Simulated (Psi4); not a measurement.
## Single-point calculation, with input and output: CH3ClF2Si

System: CH3ClF2Si.
Method: TPSSh/cc-pVTZ, RKS (Psi4 1.11).

The geometry comes from this level: PBE0-D4/def2-TZVP.

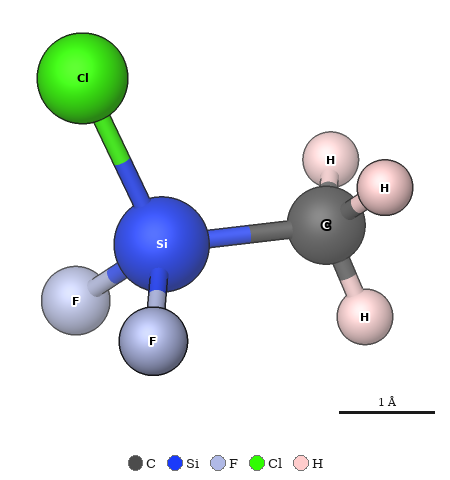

The input geometry (ball-and-stick view, seen at a tilt). Bond lengths as drawn: Cl–Si 2.03 Å, C–H 1.09 Å, C–Si 1.83 Å and F–Si 1.58 Å.

## Input (input.dat)
```
memory 1600 MB

molecule system {
  0 1
  C     -0.808500    -0.299000     0.512200
  Si     0.690600     0.151400    -0.439200
  F      1.987000    -0.472300     0.219100
  F      0.616200    -0.415600    -1.914200
  Cl     0.963100     2.158500    -0.560900
  H     -0.917100    -1.385400     0.549800
  H     -0.740200     0.080400     1.533400
  H     -1.698800     0.124800     0.044100
  units angstrom
  symmetry c1
}

set basis cc-pVTZ
set scf_type df
set guess sadno

e, wfn = energy('tpssh', return_wfn=True)
```

Hardware: 1 thread of Intel Xeon (Sapphire Rapids), 16 GiB of memory available, shared host.

Run as:
```bash
psi4 input.dat output.dat -n 1
```

## Log
```
Psi4 1.11 release

   => Loading Basis Set <=

    Name: CC-PVTZ
    Role: ORBITAL
    Keyword: BASIS

         ---------------------------------------------------------
                                   SCF
                              RKS Reference
                        1 Threads,   1525 MiB Core
         ---------------------------------------------------------

  ==> Geometry <==

    Molecular point group: c1
    Full point group: C1

    Geometry (in Angstrom), charge = 0, multiplicity = 1:

       Center              X                  Y                   Z               Mass
    ------------   -----------------  -----------------  -----------------  -----------------
         C           -1.579170733429    -0.799748732865     0.993507567973    12.000000000000
         SI          -0.080070733429    -0.349348732865     0.042107567973    27.976926534650
         F            1.216329266571    -0.973048732865     0.700407567973    18.998403162730
         F           -0.154470733429    -0.916348732865    -1.432892432027    18.998403162730
         CL           0.192429266571     1.657751267135    -0.079592432027    34.968852682000
         H           -1.687770733429    -1.886148732865     1.031107567973     1.007825032230
         H           -1.510870733429    -0.420348732865     2.014707567973     1.007825032230
         H           -2.469470733429    -0.375948732865     0.525407567973     1.007825032230

  Running in c1 symmetry.

  Rotational constants: A =      0.12511  B =      0.08022  C =      0.07680 [cm^-1]
  Rotational constants: A =   3750.73729  B =   2404.86574  C =   2302.36457 [MHz]
  Nuclear repulsion =  314.840916704480094

  Charge       = 0
  Multiplicity = 1
  Electrons    = 58
  Nalpha       = 29
  Nbeta        = 29

  ==> Algorithm <==

  SCF Algorithm Type is DF.
  DIIS enabled.
  MOM disabled.
  Fractional occupation disabled.
  Guess Type is SADNO.
  Energy threshold   = 1.00e-06
  Density threshold  = 1.00e-06
  Integral threshold = 1.00e-12

  ==> Primary Basis <==

  Basis Set: CC-PVTZ
    Blend: CC-PVTZ
    Number of shells: 72
    Number of basis functions: 200
    Number of Cartesian functions: 228
    Spherical Harmonics?: true
    Max angular momentum: 3

  ==> DFT Potential <==

   => LibXC <=

    Version 7.1.2

   => Composite Functional: TPSSH <=

    TPSSh Hyb-GGA Exchange-Correlation Functional

    Deriv               =              1
    GGA                 =           TRUE
    Meta                =           TRUE

    Exchange Hybrid     =           TRUE
    MP2 Hybrid          =          FALSE

   => Exchange Functionals <=

    0.9000   Tao, Perdew, Staroverov & Scuseria

   => Exact (HF) Exchange <=

    0.1000               HF

   => Correlation Functionals <=

    1.0000   Tao, Perdew, Staroverov & Scuseria

   => LibXC Density Thresholds  <==

    XC_HYB_MGGA_XC_TPSSH:  1.00E-15

   => Molecular Quadrature <=

    Radial Scheme          =       TREUTLER
    Pruning Scheme         =           NONE
    Nuclear Scheme         =       TREUTLER

    Blocking Scheme        =         OCTREE
    BS radius alpha        =              1
    Pruning alpha          =              1
    Radial Points          =             75
    Spherical Points       =            302
    Total Points           =         171945
    Total Blocks           =           1351
    Max Points             =            256
    Max Functions          =            200
    Weights Tolerance      =       1.00E-15

   => Loading Basis Set <=

    Name: (CC-PVTZ AUX)
    Role: JKFIT
    Keyword: DF_BASIS_SCF

  ==> Integral Setup <==

  DFHelper Memory: AOs need 0.177 GiB; user supplied 0.177 GiB.
  SCF_SUBTYPE=INCORE selected. In-core MEM_DF algorithm will be used.
  Using in-core AOs.

  ==> MemDFJK: Density-Fitted J/K Matrices <==

    J tasked:                   Yes
    K tasked:                   Yes
    wK tasked:                   No
    Memory [MiB]:               180
    Algorithm:                 Core
    Schwarz Cutoff:           1E-12
    Mask sparsity (%):       2.1600
    Fitting Condition:        1E-10

   => Auxiliary Basis Set <=

  Basis Set: (CC-PVTZ AUX)
    Blend: CC-PVTZ-JKFIT
    Number of shells: 179
    Number of basis functions: 569
    Number of Cartesian functions: 683
    Spherical Harmonics?: true
    Max angular momentum: 4

  Cached 50.0% of DFT collocation blocks in 0.944 [GiB].

  Minimum eigenvalue in the overlap matrix is 1.7398126545E-03.
  Reciprocal condition number of the overlap matrix is 2.5512731915E-04.
    Using symmetric orthogonalization.

  ==> Pre-Iterations <==

   -------------------------------------------------------
    Irrep   Nso     Nmo     Nalpha   Nbeta   Ndocc  Nsocc
   -------------------------------------------------------
     A        200     200      29      29      29       0
   -------------------------------------------------------
    Total     200     200      29      29      29       0
   -------------------------------------------------------

  ==> Iterations <==

                           Total Energy        Delta E     RMS |[F,P]|

   @DF-RKS iter   1:  -988.37549853256667   -9.88375e+02   9.70218e-03 ADIIS/DIIS
   @DF-RKS iter   2:  -988.48781102075134   -1.12312e-01   8.40428e-03 ADIIS/DIIS
   @DF-RKS iter   3:  -989.42389779280199   -9.36087e-01   4.02860e-03 ADIIS/DIIS
   @DF-RKS iter   4:  -989.63333361409980   -2.09436e-01   1.06374e-03 ADIIS/DIIS
   @DF-RKS iter   5:  -989.64390100949197   -1.05674e-02   3.43482e-04 ADIIS/DIIS
   @DF-RKS iter   6:  -989.64583037211469   -1.92936e-03   7.77749e-05 DIIS
   @DF-RKS iter   7:  -989.64592750509269   -9.71330e-05   1.83088e-05 DIIS
   @DF-RKS iter   8:  -989.64593311648332   -5.61139e-06   3.82312e-06 DIIS
   @DF-RKS iter   9:  -989.64593333078165   -2.14298e-07   1.28378e-06 DIIS
   @DF-RKS iter  10:  -989.64593336639780   -3.56162e-08   1.85393e-07 DIIS
  Energy and wave function converged.

  ==> Post-Iterations <==

   Electrons on quadrature grid:
      Ntotal   =   57.9999854054 ; deviation = -1.459e-05

    Orbital Energies [Eh]
    ---------------------

    Doubly Occupied:

       1A   -101.410480     2A    -66.094745     3A    -24.607981
       4A    -24.607952     5A    -10.125885     6A     -9.391857
       7A     -7.137971     8A     -7.132823     9A     -7.132759
      10A     -5.304128    11A     -3.653316    12A     -3.653286
      13A     -3.649469    14A     -1.193015    15A     -1.174306
      16A     -0.821780    17A     -0.713751    18A     -0.546380
      19A     -0.485830    20A     -0.464561    21A     -0.454438
      22A     -0.428626    23A     -0.419257    24A     -0.416848
      25A     -0.403206    26A     -0.399914    27A     -0.349757
      28A     -0.330300    29A     -0.325360

    Virtual:

      30A      0.021825    31A      0.042623    32A      0.051180
      33A      0.061915    34A      0.091978    35A      0.092150
      36A      0.132074    37A      0.164972    38A      0.202797
      39A      0.206230    40A      0.214247    41A      0.236517
      42A      0.258460    43A      0.273416    44A      0.276042
      45A      0.318661    46A      0.338172    47A      0.391501
      48A      0.393410    49A      0.404323    50A      0.410506
      51A      0.443860    52A      0.444390    53A      0.456770
      54A      0.514573    55A      0.523845    56A      0.557141
      57A      0.585719    58A      0.622955    59A      0.641945
      60A      0.664677    61A      0.720842    62A      0.729116
      63A      0.766684    64A      0.779332    65A      0.805858
      66A      0.845815    67A      0.868967    68A      0.894134
      69A      0.912191    70A      0.930821    71A      0.954121
      72A      0.967575    73A      0.987712    74A      1.049877
      75A      1.053618    76A      1.087724    77A      1.105373
      78A      1.141011    79A      1.145365    80A      1.178037
      81A      1.188904    82A      1.223894    83A      1.226519
      84A      1.244629    85A      1.272528    86A      1.297520
      87A      1.332694    88A      1.333977    89A      1.440406
      90A      1.451500    91A      1.470069    92A      1.486496
      93A      1.525799    94A      1.613547    95A      1.697213
      96A      1.920177    97A      1.920723    98A      1.955324
      99A      1.959356   100A      1.963201   101A      1.989547
     102A      2.035777   103A      2.051931   104A      2.074362
     105A      2.080978   106A      2.135872   107A      2.150947
     108A      2.175926   109A      2.221147   110A      2.251843
     111A      2.254085   112A      2.286047   113A      2.302768
     114A      2.328157   115A      2.406637   116A      2.486035
     117A      2.498266   118A      2.521395   119A      2.564254
     120A      2.581678   121A      2.586554   122A      2.621438
     123A      2.679234   124A      2.693072   125A      2.814359
     126A      2.837424   127A      2.841880   128A      2.856440
     129A      2.862814   130A      2.998486   131A      2.998831
     132A      3.027524   133A      3.073459   134A      3.075417
     135A      3.120730   136A      3.128318   137A      3.341155
     138A      3.345363   139A      3.454596   140A      3.470990
     141A      3.482866   142A      3.512372   143A      3.604876
     144A      3.620413   145A      3.825664   146A      3.827851
     147A      3.903222   148A      4.040505   149A      4.047343
     150A      4.110259   151A      4.129244   152A      4.131343
     153A      4.186092   154A      4.281983   155A      4.641652
     156A      4.664768   157A      4.692548   158A      4.719942
     159A      4.737932   160A      4.757427   161A      4.757963
     162A      4.952807   163A      5.027830   164A      5.092189
     165A      5.182573   166A      5.184189   167A      5.245011
     168A      5.284979   169A      5.375145   170A      5.375945
     171A      5.447735   172A      5.917124   173A      5.921010
     174A      6.872158   175A      6.880619   176A      6.892131
     177A      6.893713   178A      6.896147   179A      6.900115
     180A      6.919506   181A      6.936100   182A      6.940427
     183A      6.948398   184A      6.962315   185A      6.968680
     186A      6.994700   187A      7.001459   188A      8.284472
     189A      8.297764   190A      8.322166   191A      8.365087
     192A      8.591978   193A      8.602146   194A      8.657405
     195A      8.675222   196A      8.729486   197A      8.787654
     198A     11.007345   199A     11.008869   200A     12.625637

    Final Occupation by Irrep:
              A
    DOCC [    29 ]
    NA   [    29 ]
    NB   [    29 ]

  @DF-RKS Final Energy:  -989.64593336639780

   => Energetics <=

    Nuclear Repulsion Energy =            314.8409167044800938
    One-Electron Energy =               -1995.9919053247056127
    Two-Electron Energy =                 760.9264880741421848
    DFT Exchange-Correlation Energy =     -69.4214328203144930
    Empirical Dispersion Energy =           0.0000000000000000
    VV10 Nonlocal Energy =                  0.0000000000000000
    Total Energy =                       -989.6459333663977986

Computation Completed

Properties will be evaluated at   0.000000,   0.000000,   0.000000 [a0]

Properties computed using the SCF density matrix

 Multipole Moments:

 ------------------------------------------------------------------------------------
     Multipole            Electronic (a.u.)      Nuclear  (a.u.)        Total (a.u.)
 ------------------------------------------------------------------------------------

 L = 1.  Multiply by 2.5417464519 to convert [e a0] to [Debye]
 Dipole X            :          5.7822741           -6.4932927           -0.7110187
 Dipole Y            :          2.0873598           -2.2575169           -0.1701571
 Dipole Z            :         -3.6605630            4.1126846            0.4521216
 Magnitude           :                                                    0.8596016

 ------------------------------------------------------------------------------------

	total time  =         28 seconds =       0.47 minutes

    Psi4 run time: 0:00:28.38
```

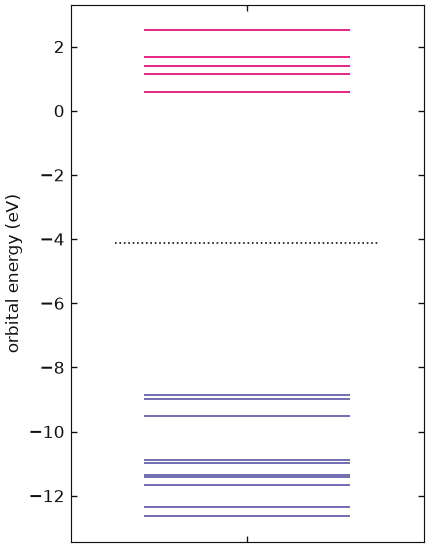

Orbital energies near the frontier; the dotted line parts filled from empty levels, and levels within 0.02 eV of each other stand side by side. Highest filled −8.85 eV, lowest empty 0.59 eV, 9.44 eV apart.

## Summary

- outcome: converged
- total energy: −989.645933 hartree
- basis functions: 200
- HOMO: −8.85 eV
- LUMO: 0.59 eV
- dipole moment: 2.18 D
- wall time: 30 s
- peak memory: 1.4 GiB
